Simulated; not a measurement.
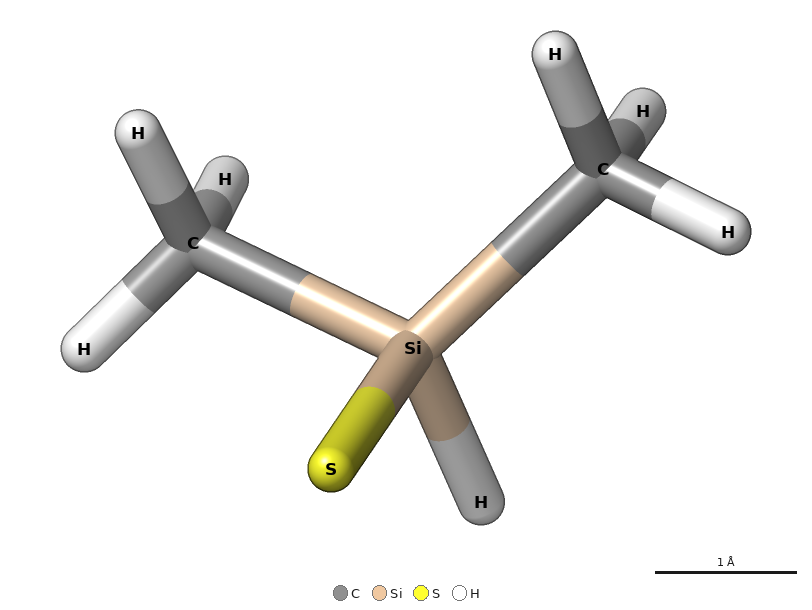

The picture shows the input geometry.

Input file:

```yaml
crystal:
  periodic: [false, false, false]
  atoms:
    - {symbol: C, position_ang: [-0.951802, 1.263667, -0.160285]}
    - {symbol: Si, position_ang: [-0.427032, -0.526801, -0.140456]}
    - {symbol: C, position_ang: [1.343239, -0.725182, 0.441077]}
    - {symbol: S, position_ang: [-0.476064, -1.397669, -2.088850]}
    - {symbol: H, position_ang: [-0.287448, 1.854273, -0.795095]}
    - {symbol: H, position_ang: [-0.926900, 1.678761, 0.851686]}
    - {symbol: H, position_ang: [-1.969213, 1.368761, -0.543143]}
    - {symbol: H, position_ang: [-1.342262, -1.297617, 0.747674]}
    - {symbol: H, position_ang: [2.033790, -0.193795, -0.216904]}
    - {symbol: H, position_ang: [1.435249, -0.305332, 1.447025]}
    - {symbol: H, position_ang: [1.633841, -1.776066, 0.477670]}
basis:
  gaussian: {orbitals: def2-SVP}
magnetization: {spin_polarized: true, initial_magnetization: 1}
hamiltonian: {xc: {name: BLYP}, dispersion: d4}
md: {timestep: 1 fs, n_steps: 20, ensemble: nve, temperature: 1000, initial_velocities: maxwell_boltzmann, seed: 447}
```

Command:

```sh
dft run in.yaml --threads 4 --pin off --events-out ev --progress --plain --max-ram 10444MiB
```

What the program printed (its end):

```
mean field -20891.40729390 eV, -767.7450573462 hartree, gradient 7.0e-6 eV, S^2 0.752265; 4 other end points of the search recorded, 0 dependent functions left out
the calculation of the forces begins
reference -20891.40761126 eV, -767.7450690091 hartree; 25, 24 occupied and 74, 75 virtual orbitals, 1123 factors
md step    20: t =    20.00 fs  T =   512.6 K  F+E_penalty+E_count = -20891.91636861 eV  E_kin = 0.596298 eV  conserved = -20891.32007018 eV  (119 SCF iters, 5 dispersion substeps)
Total energy: -20891.91668597 eV, -767.7637771598 hartree
Atom 0 at    -0.837758     1.255192    -0.192274 Å, force    -2.445733    -0.913297     2.497874 eV/Å
Atom 1 at    -0.414309    -0.578108    -0.057326 Å, force    -0.001293     0.032220    -1.193453 eV/Å
Atom 2 at     1.378430    -0.565886     0.583993 Å, force    -0.934705    -0.422918     0.051856 eV/Å
Atom 3 at    -0.546611    -1.431940    -2.214299 Å, force     0.137309     0.530811     1.408231 eV/Å
Atom 4 at    -0.001079     1.760293    -0.537685 Å, force     1.944849     1.536676    -1.079361 eV/Å
Atom 5 at    -1.149312     1.680062     0.821619 Å, force     0.812797    -0.498258    -0.337063 eV/Å
Atom 6 at    -1.755244     1.492000    -0.701124 Å, force    -0.644510     0.118075    -1.274368 eV/Å
Atom 7 at    -1.401260    -1.331469     0.764301 Å, force    -0.065031    -0.174686     0.132733 eV/Å
Atom 8 at     1.815341     0.278820     0.032552 Å, force     0.567604    -0.239320    -0.483157 eV/Å
Atom 9 at     1.447660    -0.233243     1.659258 Å, force     0.008624    -0.838578    -0.377073 eV/Å
Atom 10 at     1.732022    -1.595117     0.282019 Å, force     0.620088     0.869274     0.653782 eV/Å
Dipole moment:     0.079353     0.255862     0.360580 e Å
```

The calculation finished and met its thresholds.

Run time: the run behind this (11 atoms in its input) needed 67 s (wall time) on 4 threads of Arm Neoverse V2. The host was shared, so the time is rough. The program was a development build.
